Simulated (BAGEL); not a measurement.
# HF/def2-SVP (density fitting with qzvpp-jkfit) run of GaBNH4F (SMILES B[NH][GaH][F])

What is the energy change on altering one bond length of GaBNH4F at HF/def2-SVP (density fitting with qzvpp-jkfit)? 

The results are computed with BAGEL 1.2.2.

5 further runs of the same task are left out: 5 that didn't finish.

**1. The molecule**

GaBNH4F has 8 atoms, charge 0, and is taken as a singlet. As SMILES, `B[NH][GaH][F]`. Geometry: a GFN2-xTB relaxation, a rough one for these elements and not checked as a minimum. This is one conformer, not always the lowest.

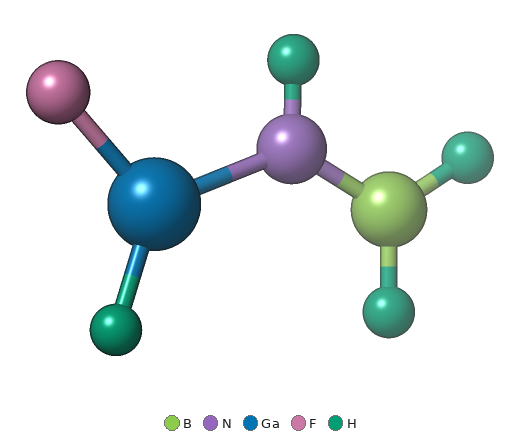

The structure, seen from a chosen angle (boron green, nitrogen purple, gallium blue, fluorine pink, hydrogen teal).

**2. The energy at HF/def2-SVP (density fitting with qzvpp-jkfit)**

File calc.json:

```json
{ "bagel" : [

{
  "title" : "molecule",
  "basis" : "svp",
  "df_basis" : "qzvpp-jkfit",
  "angstrom" : true,
  "geometry" : [
    { "atom" : "B", "xyz" : [    0.506800,    1.389180,   -0.343780 ] },
    { "atom" : "N", "xyz" : [    0.140200,    0.289630,    0.439490 ] },
    { "atom" : "Ga", "xyz" : [   -0.528370,   -1.377150,   -0.059390 ] },
    { "atom" : "F", "xyz" : [   -0.833780,   -2.420840,    1.304860 ] },
    { "atom" : "H", "xyz" : [    0.397610,    1.303040,   -1.508520 ] },
    { "atom" : "H", "xyz" : [    0.909720,    2.361340,    0.171870 ] },
    { "atom" : "H", "xyz" : [    0.241200,    0.384070,    1.448530 ] },
    { "atom" : "H", "xyz" : [   -0.833390,   -1.929270,   -1.453050 ] }
  ]
},
{
  "title" : "hf"
},
{
  "title" : "print",
  "file" : "orbitals.molden",
  "orbitals" : true
}

]}
```

Started as:

```bash
$ BAGEL_NUM_THREADS=1 BAGEL calc.json > calc.out
```

The log of the run:

```text
* using 1 threads per process

  ===============================================================
  ===============================================================

  *** Geometry ***

  { "atom" : "B", "xyz" : [      0.957713,      2.625170,     -0.649650 ] },
  { "atom" : "N", "xyz" : [      0.264940,      0.547321,      0.830516 ] },
  { "atom" : "Ga", "xyz" : [     -0.998475,     -2.602436,     -0.112231 ] },
  { "atom" : "F", "xyz" : [     -1.575616,     -4.574725,      2.465828 ] },
  { "atom" : "H", "xyz" : [      0.751374,      2.462389,     -2.850690 ] },
  { "atom" : "H", "xyz" : [      1.719122,      4.462286,      0.324787 ] },
  { "atom" : "H", "xyz" : [      0.455802,      0.725787,      2.737325 ] },
  { "atom" : "H", "xyz" : [     -1.574879,     -3.645792,     -2.745867 ] },

  Number of auxiliary basis functions:      567

  Since a DF basis is specified, we compute 2- and 3-index integrals:
    o Being stored without compression. Storage requirement is 0.040 GB

  Number of basis functions:       94
  Number of electrons      :       56

    * METHOD: MOLECULE                             0.88

  *** RHF ***

  === Nuclear Repulsion ===
   251.2434608079

      * DIIS with orbital gradients will be used.

  === RHF iteration (svp) ===
      0      -2103.57649761          0.02016567           0.26
      1      -2103.74309387          0.01391272           0.26
      2      -2103.84986982          0.00131540           0.19
      3      -2103.85136776          0.00041152           0.21
      4      -2103.85146858          0.00011142           0.15
      5      -2103.85147739          0.00002932           0.18
      6      -2103.85147832          0.00000967           0.20
      7      -2103.85147848          0.00000218           0.24
      8      -2103.85147849          0.00000108           0.18
      9      -2103.85147849          0.00000032           0.22
     10      -2103.85147849          0.00000012           0.25
     11      -2103.85147849          0.00000004           0.23
     12      -2103.85147849          0.00000001           0.23
     13      -2103.85147849          0.00000001           0.23
    * SCF iteration converged.

    * Permanent dipole moment:
           (   -0.040966,    -0.165982,     0.310598) a.u.

    * METHOD: HF                                   3.80

    * METHOD: PRINT                                0.02

  ===============================================================
```

It took 5.4 s on 1 thread of Intel Xeon at 2.50GHz (Skylake/Cascade Lake), shared host.

**3. The distorted shape, same level**

File hf.json:

```json
{ "bagel": [

{
  "title": "molecule",
  "basis": "svp",
  "df_basis": "qzvpp-jkfit",
  "angstrom": true,
  "geometry": [
    { "atom": "B", "xyz": [       0.616788,       1.719070,      -0.578779 ] },
    { "atom": "N", "xyz": [       0.140200,       0.289630,       0.439490 ] },
    { "atom": "Ga", "xyz": [      -0.528370,      -1.377150,      -0.059390 ] },
    { "atom": "F", "xyz": [      -0.833780,      -2.420840,       1.304860 ] },
    { "atom": "H", "xyz": [       0.507598,       1.632930,      -1.743519 ] },
    { "atom": "H", "xyz": [       1.019708,       2.691230,      -0.063129 ] },
    { "atom": "H", "xyz": [       0.241200,       0.384070,       1.448530 ] },
    { "atom": "H", "xyz": [      -0.833390,      -1.929270,      -1.453050 ] }
  ]
},

{ "title": "hf" },

{ "title": "print", "file": "orbitals.molden", "orbitals": true }

]}
```

Started as:

```bash
$ BAGEL_NUM_THREADS=1 BAGEL hf.json > hf.out
```

The log of the run:

```text
* using 1 threads per process

  ===============================================================
  ===============================================================

  *** Geometry ***

  { "atom" : "B", "xyz" : [      1.165560,      3.248571,     -1.093734 ] },
  { "atom" : "N", "xyz" : [      0.264940,      0.547321,      0.830516 ] },
  { "atom" : "Ga", "xyz" : [     -0.998475,     -2.602436,     -0.112231 ] },
  { "atom" : "F", "xyz" : [     -1.575616,     -4.574725,      2.465828 ] },
  { "atom" : "H", "xyz" : [      0.959221,      3.085790,     -3.294773 ] },
  { "atom" : "H", "xyz" : [      1.926969,      5.085688,     -0.119297 ] },
  { "atom" : "H", "xyz" : [      0.455802,      0.725787,      2.737325 ] },
  { "atom" : "H", "xyz" : [     -1.574879,     -3.645792,     -2.745867 ] },

  Number of auxiliary basis functions:      567

  Since a DF basis is specified, we compute 2- and 3-index integrals:
    o Being stored without compression. Storage requirement is 0.040 GB

  Number of basis functions:       94
  Number of electrons      :       56

    * METHOD: MOLECULE                             1.52

  *** RHF ***

  === Nuclear Repulsion ===
   242.7565585757

      * DIIS with orbital gradients will be used.

  === RHF iteration (svp) ===
      0      -2103.49920698          0.02015837           0.45
      1      -2103.64432802          0.01553976           0.24
      2      -2103.78057821          0.00141303           0.29
      3      -2103.78241526          0.00062131           0.43
      4      -2103.78267229          0.00012506           0.38
      5      -2103.78268936          0.00003954           0.35
      6      -2103.78269171          0.00001940           0.35
      7      -2103.78269234          0.00000725           0.42
      8      -2103.78269243          0.00000272           0.42
      9      -2103.78269244          0.00000092           0.34
     10      -2103.78269244          0.00000050           0.28
     11      -2103.78269244          0.00000018           0.29
     12      -2103.78269244          0.00000009           0.34
     13      -2103.78269244          0.00000003           0.28
     14      -2103.78269244          0.00000001           0.32
     15      -2103.78269244          0.00000001           0.27
    * SCF iteration converged.

    * Permanent dipole moment:
           (   -0.286584,    -0.875103,     0.679959) a.u.

    * METHOD: HF                                   6.66

    * METHOD: PRINT                                0.05

  ===============================================================
```

It took 9 s on 1 thread of Intel Xeon at 2.50GHz (Skylake/Cascade Lake), shared host.

**4. Summary of results**

At HF/def2-SVP (density fitting with qzvpp-jkfit):

| quantity | value |
| --- | --- |
| first shape: total energy | -2103.85148 Eh |
| first shape: dipole moment | 0.90 D |
| first shape: HOMO energy | -12.11 eV |
| first shape: LUMO energy | 1.78 eV |
| first shape: HOMO–LUMO gap | 13.90 eV |
| distorted shape: total energy | -2103.78269 Eh |
| distorted shape: dipole moment | 2.91 D |
| distorted shape: HOMO energy | -10.65 eV |
| distorted shape: LUMO energy | 1.90 eV |
| distorted shape: HOMO–LUMO gap | 12.54 eV |
| energy change with the B1–N2 bond stretched from 1.399 to 1.819 Å | 1.872 eV |

What this shows: With the B1–N2 bond stretched from 1.399 to 1.819 Å the energy rises by 1.87 eV (181 kJ/mol). The first shape isn't relaxed at this level, so the change isn't measured from a minimum.
